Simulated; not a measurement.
**SiF3 (SMILES F[Si](F)F): levels of theory compared**

Aim: a comparison of 6 runs (U-r2SCAN/STO-3G, UB2PLYP/STO-3G, UB3LYP/STO-3G, UPBE0/STO-3G, UBCCD(T)/STO-3G, UCCSD(T)/STO-3G) of SiF3. 

Program for the calculation: unnamed code.

9 further runs of the same task are left out: 7 that didn't finish, 2 set aside as unsound or not needed.

## 1. The structure to begin with

SiF3: 4 atoms, total charge 0, spin state doublet. SMILES: `F[Si](F)F`. The Si2–F1 distance was set to 3.953 Å, away from the relaxed value. At this shape a bond of the SMILES string is far longer than usual.

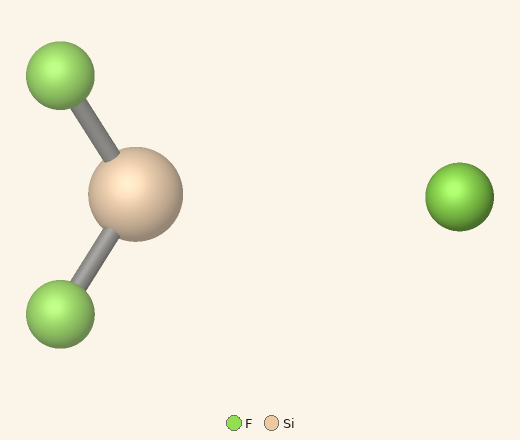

The structure, seen from a chosen angle (fluorine green, silicon light orange).

## 2. A single-point energy at U-r2SCAN/STO-3G (run 1)

molecule.yaml reads:

```yaml
crystal:
  periodic: [false, false, false]
  atoms:
    - symbol: F
      position_ang: [2.386233, -1.587178, 2.527815]
    - symbol: Si
      position_ang: [-0.282750, 0.213060, 0.234280]
    - symbol: F
      position_ang: [-0.994260, -0.892250, -0.644340]
    - symbol: F
      position_ang: [0.492160, 1.186230, -0.741640]
basis:
  gaussian:
    orbitals: STO-3G
magnetization:
  spin_polarized: true
  initial_magnetization: 1
hamiltonian:
  xc: r2scan
accuracy: high
```

Started as:

```
$ dft run molecule.yaml --threads 1 --pin off --max-ram 3480MiB --events-out events.jsonl --progress --plain --runs-dir runs
```

The log of the run:

```text
Warning: RAYON_NUM_THREADS=1 ignored (pool sized by the plan → 1); use --threads N
Functional definition: r2SCAN
  name "r2SCAN"
  parameter k0 = 0.174
  parameter k1 = 0.065
  parameter a1 = 4.9479
  exchange = r2scan_x(k0 = k0, k1 = k1, a1 = a1)
  correlation = r2scan_c
409 factors; integrals over basis functions are off by at most 3.1e-8 eV
mean field evaluation 1: about -15799.6599 eV, gradient 1.3e1 eV
mean field evaluation 2: about -15414.3902 eV, gradient 9.5e0 eV
mean field evaluation 4: about -15798.9888 eV, gradient 1.5e1 eV
mean field evaluation 8: about -15812.1173 eV, gradient 4.7e0 eV
mean field evaluation 16: about -15812.5912 eV, gradient 2.0e-2 eV
mean field evaluation 32: about -15812.5894 eV, gradient 3.1e-2 eV
mean field -15812.59143656 eV, -581.1020171341 hartree, gradient 2.1e-8 eV, S^2 0.750002; 6 other end points of the search recorded, 0 dependent functions left out
reference -15812.59143702 eV, -581.1020171510 hartree; 21, 20 occupied and 3, 4 virtual orbitals, 409 factors
Total energy: -15812.59143702 eV, -581.1020171510 hartree
```

Wall time 30 s (1 thread of Intel Xeon Platinum 8375C at 2.90GHz (Ice Lake), shared host); peak memory 0.27 GiB.

## 3. The energy at UB2PLYP/STO-3G (run 2)

in.yaml reads:

```yaml
crystal:
  periodic: [false, false, false]
  atoms:
    - {symbol: F, position_ang: [2.386233, -1.587178, 2.527815]}
    - {symbol: Si, position_ang: [-0.282750, 0.213060, 0.234280]}
    - {symbol: F, position_ang: [-0.994260, -0.892250, -0.644340]}
    - {symbol: F, position_ang: [0.492160, 1.186230, -0.741640]}
basis:
  gaussian: {orbitals: STO-3G}
magnetization: {spin_polarized: true, initial_magnetization: 1}
hamiltonian: {xc: {name: B2PLYP}}
correlation: {frozen_orbitals: {F: 1, Si: 5}}
accuracy: high
```

Started as:

```
$ dft run in.yaml --threads 1 --pin off --max-ram 3480MiB --events-out events.jsonl --progress --plain --runs-dir runs
```

The log of the run:

```text
Warning: RAYON_NUM_THREADS=1 ignored (pool sized by the plan → 1); use --threads N
Functional definition: B2PLYP
  name "B2PLYP"
  parameter a = 0.53
  parameter c = 0.27
  exchange = (1 - a)*b88_x + a*exact_x
  correlation = (1 - c)*lyp_c + c*(mp2_os + mp2_ss)
409 factors; integrals over basis functions are off by at most 3.1e-8 eV
mean field evaluation 1: about -15787.4819 eV, gradient 1.7e1 eV
mean field evaluation 2: about -15787.5046 eV, gradient 1.7e1 eV
mean field evaluation 4: about -15787.3936 eV, gradient 1.8e1 eV
mean field evaluation 8: about -15405.7166 eV, gradient 1.0e1 eV
mean field evaluation 16: about -15802.1829 eV, gradient 2.5e-2 eV
mean field evaluation 32: about -15802.1894 eV, gradient 1.6e-2 eV
mean field evaluation 64: about -15802.1846 eV, gradient 4.0e-2 eV
mean field -15802.18956058 eV, -580.7197552427 hartree, gradient 5.0e-9 eV, S^2 0.750000; 4 other end points of the search recorded, 0 dependent functions left out
8 core orbitals not correlated: weight in the atoms' cores, before any rotation towards them, 1.000 or more for the frozen orbitals, at most 0.000 for the correlated occupied ones
reference -15802.18957515 eV, -580.7197557779 hartree; 13, 12 occupied and 3, 4 virtual orbitals, 409 factors
second order -3.16595492 eV of doubles, -0.00000000 eV of singles
Total energy: -15803.04438298 eV, -580.7511693862 hartree
```

Wall time 16 s (1 thread of Intel Xeon Platinum 8375C at 2.90GHz (Ice Lake), shared host); peak memory 0.17 GiB.

Runs 3 to 5 aren't shown in full; the table further down has their settings and results.

## 4. The energy at UCCSD(T)/STO-3G (run 6)

run.yaml reads:

```yaml
crystal:
  periodic: [false, false, false]
  atoms:
    - symbol: F
      position_ang: [2.386233, -1.587178, 2.527815]
    - symbol: Si
      position_ang: [-0.282750, 0.213060, 0.234280]
    - symbol: F
      position_ang: [-0.994260, -0.892250, -0.644340]
    - symbol: F
      position_ang: [0.492160, 1.186230, -0.741640]
basis:
  gaussian:
    orbitals: STO-3G
magnetization:
  spin_polarized: true
  initial_magnetization: 1
correlation:
  method: ccsd_t
  frozen_orbitals: {F: 1, Si: 5}
accuracy: high
scf:
  omitted_lower_state_checks: [cluster_reference, increment]
```

Started as:

```
$ dft run run.yaml --threads 1 --pin off --max-ram 3480MiB --events-out events.jsonl --progress --plain --runs-dir runs
```

The log of the run:

```text
Warning: RAYON_NUM_THREADS=1 ignored (pool sized by the plan → 1); use --threads N
[... 16 lines left out ...]
8 core orbitals not correlated: weight in the atoms' cores, before any rotation towards them, 1.000 or more for the frozen orbitals, at most 0.000 for the correlated occupied ones
[... 51 lines left out ...]
Total energy: -15775.82121055 eV, -579.7507362521 hartree
Checks for a lower state left out: cluster_reference, increment
```

It took 3.3 s on 1 thread of Intel Xeon Platinum 8375C at 2.90GHz (Ice Lake), shared host; peak memory 0.1 GiB.

## 5. The series

```csv
run,level,frozen core orbitals,energy (Eh),⟨S²⟩,wall time
1,U-r2SCAN/STO-3G,–,-581.102017,0.750,30 s
2,UB2PLYP/STO-3G,8,-580.751169,0.750,16 s
3,UB3LYP/STO-3G,–,-581.169454,0.750,9.3 s
4,UPBE0/STO-3G,–,-580.840360,0.750,9.3 s
5,UBCCD(T)/STO-3G,8,-579.751012,0.750,5.1 s
6,UCCSD(T)/STO-3G,8,-579.750736,0.750,3.3 s
```

## 6. What came out

| quantity | value |
| --- | --- |
| run 6: total energy | -579.75074 Eh |
| run 6: correlation energy (8 core orbitals frozen) | -89.7 mEh |
| run 6: (T) correction | -8.92 mEh |
| run 6: ⟨S²⟩ of the reference determinant | 0.750 |
| run 6: T1 diagnostic | 0.019 |

What this shows: Totals of different functionals can't be ranked against each other. In runs 1, 2, 3, 4, 5, 6 the basis is minimal, so the values are rough. All runs together took 73 s, the longest 30 s.
